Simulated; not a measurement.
# One shape, several levels: doublet [SCl2O2]+

Wanted: a comparison of 6 runs (UHF/3-21G, U-wB97X/cc-pVDZ, UB2PLYP/cc-pVDZ, UBHLYP/cc-pVDZ, UCAM-B3LYP/cc-pVDZ, UPBE/cc-pVDZ) of doublet [SCl2O2]+. 

The calculation is run with an electronic-structure code.

45 further runs of the same task are left out: 2 that didn't finish, 43 set aside as unsound or not needed.

### Step 1. The system as given

[SCl2O2]+ has 5 atoms, charge +1, and is taken as a doublet. As SMILES of the parent species, `O=S(=O)(Cl)Cl`. The coordinates come from a PBE0-D4/def2-TZVP relaxation. That shape belongs to the parent species and isn't relaxed for this state.

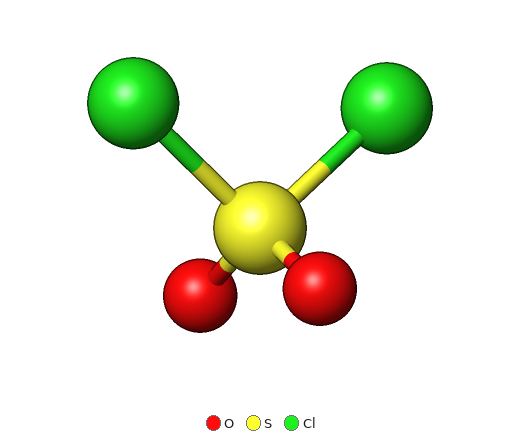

The structure, seen from a chosen angle (oxygen red, sulfur yellow, chlorine green).

### Step 2. The energy at UHF/3-21G (run 1)

Contents of input.yaml:

```yaml
crystal:
  periodic: [false, false, false]
  atoms:
    - {symbol: O, position_ang: [0.866100, 0.300300, -1.246600]}
    - {symbol: S, position_ang: [-0.068500, 0.126800, -0.197800]}
    - {symbol: O, position_ang: [-1.381700, 0.653700, -0.241000]}
    - {symbol: Cl, position_ang: [-0.209600, -1.845200, 0.179900]}
    - {symbol: Cl, position_ang: [0.793700, 0.764400, 1.505600]}
basis:
  gaussian:
    orbitals: 3-21G.json
total_charge: 1
magnetization:
  spin_polarized: true
  initial_magnetization: 1
hamiltonian:
  xc: hf
accuracy: high
output: {orbitals: {seedname: orbitals}}
```

The basis set 3-21G is read from a file made from the Basis Set Exchange's data (not shown).

Command:

```console
dft run input.yaml --threads 1 --pin off --max-ram 3480MiB --events-out events.jsonl --progress --plain --runs-dir runs
```

What it wrote:

```text
Warning: RAYON_NUM_THREADS=1 ignored (pool sized by the plan → 1); use --threads N
Functional definition: HF
  name "HF"
  exchange = exact_x
  correlation = 0
1242 factors; integrals over basis functions are off by at most 5.3e-9 eV
mean field evaluation 1: about -39670.6704 eV, gradient 4.5e1 eV
mean field evaluation 2: about -39670.6794 eV, gradient 4.5e1 eV
mean field evaluation 4: about -39679.4260 eV, gradient 3.0e0 eV
mean field evaluation 8: about -39679.6727 eV, gradient 6.8e-1 eV
mean field evaluation 16: about -39679.8012 eV, gradient 1.3e-1 eV
mean field evaluation 32: about -39681.1959 eV, gradient 9.0e-4 eV
mean field evaluation 64: about -39681.0611 eV, gradient 8.9e-2 eV
mean field evaluation 96: about -39680.4496 eV, gradient 4.1e0 eV
mean field evaluation 128: about -39679.1302 eV, gradient 2.6e0 eV
mean field evaluation 160: about -39677.1498 eV, gradient 2.4e1 eV
mean field evaluation 192: about -39678.2271 eV, gradient 2.4e0 eV
mean field evaluation 224: about -39679.8207 eV, gradient 3.0e-1 eV
mean field -39681.19592839 eV, -1458.2570534876 hartree, gradient 3.1e-8 eV, S^2 0.824599; 3 other end points of the search recorded, 0 dependent functions left out
reference -39681.19592839 eV, -1458.2570534876 hartree; 33, 32 occupied and 24, 25 virtual orbitals, 1242 factors
Total energy: -39681.19592839 eV, -1458.2570534876 hartree
```

Run time: 11 s. Hardware: 1 thread of Intel Xeon Platinum 8259CL at 2.50GHz (Skylake/Cascade Lake), shared host; peak memory 0.21 GiB.

### Step 3. The energy at U-wB97X/cc-pVDZ (run 2)

Contents of run.yaml:

```yaml
crystal:
  periodic: [false, false, false]
  atoms:
    - {symbol: O, position_ang: [0.866100, 0.300300, -1.246600]}
    - {symbol: S, position_ang: [-0.068500, 0.126800, -0.197800]}
    - {symbol: O, position_ang: [-1.381700, 0.653700, -0.241000]}
    - {symbol: Cl, position_ang: [-0.209600, -1.845200, 0.179900]}
    - {symbol: Cl, position_ang: [0.793700, 0.764400, 1.505600]}
basis:
  gaussian:
    orbitals: cc-pVDZ
total_charge: 1
magnetization:
  spin_polarized: true
  initial_magnetization: 1
hamiltonian:
  xc: {name: wB97X}
accuracy: high
output: {orbitals: {seedname: orbitals}}
```

Command:

```console
dft run run.yaml --threads 1 --pin off --max-ram 3480MiB --events-out events.jsonl --progress --plain --runs-dir runs
```

What it wrote:

```text
Warning: RAYON_NUM_THREADS=1 ignored (pool sized by the plan → 1); use --threads N
Functional definition: wB97X
  name "wB97X"
  parameter omega = 0.3/bohr
  parameter cx = 0.157706
  parameter cx1 = 0.726479
  parameter cx2 = 1.04760
  parameter cx3 = -5.70635
  parameter cx4 = 13.2794
  parameter css1 = -4.33879
  parameter css2 = 18.2308
  parameter css3 = -31.7430
  parameter css4 = 17.2901
  parameter cos1 = 2.37031
  parameter cos2 = -11.3995
  parameter cos3 = 6.58405
  parameter cos4 = -3.78132
  exchange = spin_sum(e_x_unif_sr(omega)*poly(b97_u_x, 1 - cx, cx1, cx2, cx3, cx4)) + cx*exact_x_sr(omega)
      + exact_x_lr(omega)
  correlation = spin_sum(e_c_pw_same_spin*poly(b97_u_same, 1, css1, css2, css3, css4))
      + integral(e_c_pw_opposite_spin*poly(b97_u_opposite, 1, cos1, cos2, cos3, cos4))
1816 factors; integrals over basis functions are off by at most 3.3e-9 eV
298 factors; integrals over basis functions are off by at most 1.9e-9 eV
mean field evaluation 1: about -39945.7790 eV, gradient 5.8e1 eV
mean field evaluation 2: about -39911.2290 eV, gradient 1.1e2 eV
mean field evaluation 4: about -39958.0824 eV, gradient 4.2e0 eV
mean field evaluation 8: about -39958.4246 eV, gradient 3.6e-1 eV
mean field evaluation 16: about -39958.4706 eV, gradient 8.6e-2 eV
mean field evaluation 32: about -39958.4762 eV, gradient 4.8e-1 eV
mean field evaluation 64: about -39958.7139 eV, gradient 2.1e0 eV
mean field -39958.74691439 eV, -1468.4568640924 hartree, gradient 2.4e-8 eV, S^2 0.765753; 6 other end points of the search recorded, 0 dependent functions left out
reference -39958.74691260 eV, -1468.4568640265 hartree; 33, 32 occupied and 49, 50 virtual orbitals, 1816 factors
Total energy: -39958.74691260 eV, -1468.4568640265 hartree
```

Wall time 2.9 min (1 thread of Intel Xeon Platinum 8259CL at 2.50GHz (Skylake/Cascade Lake), shared host); peak memory 0.91 GiB.

### Step 4. A single-point energy at UB2PLYP/cc-pVDZ (run 3)

Contents of in.yaml:

```yaml
crystal:
  periodic: [false, false, false]
  atoms:
    - symbol: O
      position_ang: [0.866100, 0.300300, -1.246600]
    - symbol: S
      position_ang: [-0.068500, 0.126800, -0.197800]
    - symbol: O
      position_ang: [-1.381700, 0.653700, -0.241000]
    - symbol: Cl
      position_ang: [-0.209600, -1.845200, 0.179900]
    - symbol: Cl
      position_ang: [0.793700, 0.764400, 1.505600]
basis:
  gaussian: {orbitals: cc-pVDZ}
correlation: {frozen_orbitals: {Cl: 5, O: 1, S: 5}}
magnetization: {spin_polarized: true, initial_magnetization: 1}
hamiltonian: {xc: {name: B2PLYP}}
output: {orbitals: {seedname: orbitals}}
total_charge: 1
accuracy: high
```

Command:

```console
dft run in.yaml --threads 1 --pin off --max-ram 3480MiB --events-out events.jsonl --progress --plain --runs-dir runs
```

What it wrote:

```text
Warning: RAYON_NUM_THREADS=1 ignored (pool sized by the plan → 1); use --threads N
Functional definition: B2PLYP
  name "B2PLYP"
  parameter a = 0.53
  parameter c = 0.27
  exchange = (1 - a)*b88_x + a*exact_x
  correlation = (1 - c)*lyp_c + c*(mp2_os + mp2_ss)
1816 factors; integrals over basis functions are off by at most 3.3e-9 eV
mean field evaluation 1: about -39926.0710 eV, gradient 5.5e1 eV
mean field evaluation 2: about -39926.6366 eV, gradient 5.5e1 eV
mean field evaluation 4: about -39936.6648 eV, gradient 1.3e1 eV
mean field evaluation 8: about -39937.6974 eV, gradient 1.2e0 eV
mean field evaluation 16: about -39937.7183 eV, gradient 7.9e-2 eV
mean field evaluation 32: about -39937.7192 eV, gradient 3.7e-4 eV
mean field evaluation 64: about -39938.0560 eV, gradient 3.1e-8 eV
mean field evaluation 96: about -39938.0390 eV, gradient 4.0e-1 eV
mean field evaluation 128: about -39937.9619 eV, gradient 1.6e-1 eV
mean field -39938.05597135 eV, -1467.6964859606 hartree, gradient 2.2e-8 eV, S^2 0.786891; 8 other end points of the search recorded, 0 dependent functions left out
17 core orbitals not correlated: weight in the atoms' cores, before any rotation towards them, 1.000 or more for the frozen orbitals, at most 0.000 for the correlated occupied ones
reference -39938.05599245 eV, -1467.6964867360 hartree; 16, 15 occupied and 49, 50 virtual orbitals, 1816 factors
second order -27.01016762 eV of doubles, -0.00000000 eV of singles
Total energy: -39945.34873771 eV, -1467.9644901810 hartree
```

Wall time 76 s (1 thread of Intel Xeon Platinum 8259CL at 2.50GHz (Skylake/Cascade Lake), shared host); peak memory 0.63 GiB.

Runs 4 to 5 aren't shown in full; the table further down has their settings and results.

### Step 5. The energy at UPBE/cc-pVDZ (run 6)

Contents of run.yaml:

```yaml
crystal:
  periodic: [false, false, false]
  atoms:
    - symbol: O
      position_ang: [0.866100, 0.300300, -1.246600]
    - symbol: S
      position_ang: [-0.068500, 0.126800, -0.197800]
    - symbol: O
      position_ang: [-1.381700, 0.653700, -0.241000]
    - symbol: Cl
      position_ang: [-0.209600, -1.845200, 0.179900]
    - symbol: Cl
      position_ang: [0.793700, 0.764400, 1.505600]
basis:
  gaussian:
    orbitals: cc-pVDZ
accuracy: high
magnetization:
  spin_polarized: true
  initial_magnetization: 1
total_charge: 1
hamiltonian:
  xc: {name: PBE}
output: {orbitals: {seedname: orbitals}}
```

Command:

```console
dft run run.yaml --threads 1 --pin off --max-ram 3480MiB --events-out events.jsonl --progress --plain --runs-dir runs
```

What it wrote:

```text
Warning: RAYON_NUM_THREADS=1 ignored (pool sized by the plan → 1); use --threads N
Functional definition: PBE
  name "PBE"
  parameter kappa = 0.804
  parameter beta = 0.06672455060314922
  exchange = pbe_x(kappa = kappa, mu = beta*pi^2/3)
  correlation = pbe_c(beta = beta)
1816 factors; integrals over basis functions are off by at most 3.3e-9 eV
mean field evaluation 1: about -39924.2909 eV, gradient 6.9e1 eV
mean field evaluation 2: about -39764.4790 eV, gradient 1.8e2 eV
mean field evaluation 4: about -39939.1214 eV, gradient 2.6e1 eV
mean field evaluation 8: about -39942.7075 eV, gradient 3.2e0 eV
mean field evaluation 16: about -39942.7823 eV, gradient 8.5e-2 eV
mean field evaluation 32: about -39942.7824 eV, gradient 4.2e-6 eV
mean field evaluation 64: about -39942.4573 eV, gradient 2.2e0 eV
mean field -39942.78237463 eV, -1467.8701780772 hartree, gradient 3.6e-8 eV, S^2 0.752752; 8 other end points of the search recorded, 0 dependent functions left out
reference -39942.78237679 eV, -1467.8701781566 hartree; 33, 32 occupied and 49, 50 virtual orbitals, 1816 factors
Total energy: -39942.78237679 eV, -1467.8701781566 hartree
```

Run time: 31 s. Hardware: 1 thread of Intel Xeon Platinum 8259CL at 2.50GHz (Skylake/Cascade Lake), shared host; peak memory 0.3 GiB.

### Step 6. Overview of the runs

```
run               level  frozen core orbitals   energy (Eh)  HOMO energy (eV)  LUMO energy (eV)   ⟨S²⟩  wall time
  1           UHF/3-21G                     –  -1458.257053            -19.55             -9.59  0.825       11 s
  2     U-wB97X/cc-pVDZ                     –  -1468.456864            -18.19            -12.59  0.766    2.9 min
  3     UB2PLYP/cc-pVDZ                    17  -1467.964490            -17.12            -12.90  0.787       76 s
  4      UBHLYP/cc-pVDZ                     –  -1468.418540            -17.17            -13.34  0.782       48 s
  5  UCAM-B3LYP/cc-pVDZ                     –  -1468.494893            -17.13            -13.34  0.765       41 s
  6        UPBE/cc-pVDZ                     –  -1467.870178            -14.63            -14.60  0.753       31 s
```

### Step 7. Outcome

| quantity | value |
| --- | --- |
| run 6: total energy | -1467.87018 Eh |
| run 6: HOMO energy (highest over α and β) | -14.63 eV |
| run 6: LUMO energy (lowest over α and β) | -14.60 eV |
| run 6: ⟨S²⟩ | 0.753 |

Totals of different functionals can't be ranked against each other. All runs together took 6.4 min, the longest 2.9 min.
